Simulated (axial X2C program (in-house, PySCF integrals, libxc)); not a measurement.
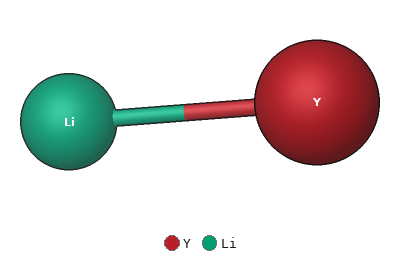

*The molecule at the reference distance of 2.917 Å.*

## YLi⁻: relativistic diatomic calculation

- system: YLi⁻, single determinant with M_S = 3/2 and |Λ| = 0.
- method: HF, spin-free X2C-1e, Y dyall-acv3z, Li dyall-av3z (cores contracted) (axial X2C program (in-house, PySCF integrals, libxc))

### Input file
```
{"zs": [39, 3], "q": -1, "bas": ["dyall-acv3z", "dyall-av3z"], "levels": ["PBE0", "HF", "B97-3"], "cc": true, "r0": 2.96, "thr": -2.0, "nmax": 90, "npts": 10, "nst": 2, "ntry": 6}
```

The line is the task of a batch: nuclear charges, charge, bases, the levels to run, a first guess of the distance and further settings. This report covers HF without spin-orbit coupling. The log is that of the reference distance 2.917 Å.

Launched within a batch (the task file carries these settings):
```bash
python <driver script> task.json out
```

### The program's output
```
spin-free X2C-1e  HF
basis functions 221  fitting functions 983  grid points 5087
iter        total energy     max residual
   1      -3390.372993015     3.84e-01
   2      -3390.391824766     7.28e-03
   3      -3390.394788426     4.60e-02
   4      -3390.397761989     3.98e-02
   5      -3390.399353440     8.44e-03
   6      -3390.400023704     7.01e-03
   7      -3390.400483262     9.09e-03
   8      -3390.400623633     3.36e-03
   9      -3390.400713868     1.43e-03
  10      -3390.400744825     2.18e-03
  11      -3390.400774046     1.17e-03
  12      -3390.400801513     4.63e-04
  13      -3390.400850045     2.05e-03
  14      -3390.401008410     5.43e-03
  15      -3390.401182963     1.04e-02
  16      -3390.401314747     1.10e-02
  17      -3390.401846826     1.09e-02
  18      -3390.401972118     6.19e-03
  19      -3390.402361183     3.40e-03
  20      -3390.402658325     8.01e-04
  21      -3390.402703860     5.98e-04
  22      -3390.402718893     2.11e-04
  23      -3390.402725528     4.21e-04
  24      -3390.402730302     6.60e-04
  25      -3390.402740897     1.05e-03
  26      -3390.402778398     1.98e-03
  27      -3390.402812127     2.79e-03
  28      -3390.402835932     3.65e-03
  29      -3390.402888361     3.06e-03
  30      -3390.403425183     4.16e-03
  31      -3390.403688215     2.28e-03
  32      -3390.403935618     2.27e-03
  33      -3390.403983737     1.16e-03
  34      -3390.404005101     2.85e-04
  35      -3390.404010810     1.43e-04
  36      -3390.404013345     9.16e-05
  37      -3390.404014085     8.02e-05
  38      -3390.404014429     5.97e-05
  39      -3390.404014616     4.75e-05
  40      -3390.404014717     2.38e-05
  41      -3390.404014751     9.82e-06
  42      -3390.404014759     5.03e-06
  43      -3390.404014761     2.45e-06
converged
one-electron -4731.56398561  Coulomb 1430.28702190  exact exchange -110.35219115  xc functional 0.00000000  nuclear repulsion 21.22514010
correlated 13  virtual 319  natural virtual 90  E(MP2) -0.272168239  MP2 remainder -0.011113441
iter   CCSD correlation   residual
   1     -0.274572375   1.84e-01
   2     -0.286159569   1.12e-01
   3     -0.291232371   7.75e-02
   4     -0.293385724   4.66e-02
   5     -0.294953203   2.33e-02
   6     -0.295523370   1.23e-02
   7     -0.295503700   6.25e-03
   8     -0.295573317   3.78e-03
   9     -0.295518176   2.30e-03
  10     -0.295543346   1.52e-03
  11     -0.295527896   8.98e-04
  12     -0.295539748   5.05e-04
  13     -0.295536664   3.32e-04
  14     -0.295533055   2.20e-04
  15     -0.295532177   1.44e-04
  16     -0.295530004   9.16e-05
  17     -0.295529959   5.25e-05
  18     -0.295530864   3.43e-05
  19     -0.295531261   2.14e-05
  20     -0.295531766   1.09e-05
  21     -0.295531757   5.56e-06
(T) -0.014239900357655945  T1 0.1407  D1 0.3880  max T2 0.096
```

### The points of the curve

| R (Å) | E (hartree) | dipole (D; origin at the first atom, positive when the second is positive) | highest filled (eV) | lowest empty (eV) |
| --- | --- | --- | --- | --- |
| 2.742 | −3390.401480 | −12.84 | −0.33 | 1.40 |
| 2.829 | −3390.403003 | −12.41 | −0.41 | 1.40 |
| 2.917 | −3390.404015 | −12.08 | −0.49 | 1.41 |
| 3.019 | −3390.404674 | −11.79 | −0.59 | 1.41 |
| 3.121 | −3390.404893 | −11.56 | −0.69 | 1.41 |

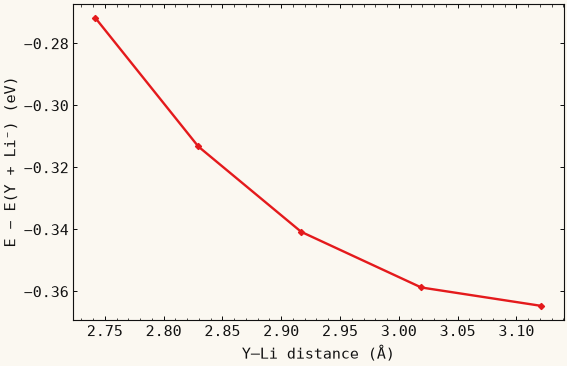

*Energy at 5 bond lengths, for one set of occupations held fixed; the line joins the points.*

The lowest point is at 3.12 Å, the end of the range, so no minimum is bracketed. The lowest point lies 0.36 eV below Y + Li⁻.

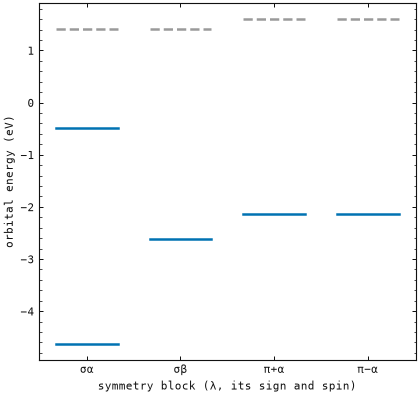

*Orbital energies near the frontier at 2.92 Å, filled (solid) and empty (dashed); a label such as π−α means λ = −1 and α spin.*

The highest filled orbital (σα; 44 % Li p, 21 % Li s) lies at −0.49 eV, the lowest empty one (σα; 36 % Li p, 30 % Y p) at 1.41 eV.

### Summary

- outcome: converged
- largest ⟨S²⟩ along the curve: 4.30
- hardware: 1 thread of Arm Neoverse V1, 24 GiB of memory available, shared host
- wall time: 7.4 s
- peak memory: 0.89 GiB

### Remarks

Hartree–Fock lacks correlation, so it usually binds too weakly. ⟨S²⟩ reaches 4.30 where a pure state of this multiplicity has 3.75, so the determinant is spin-contaminated. To bear in mind: 5 of the 10 points asked for were kept.
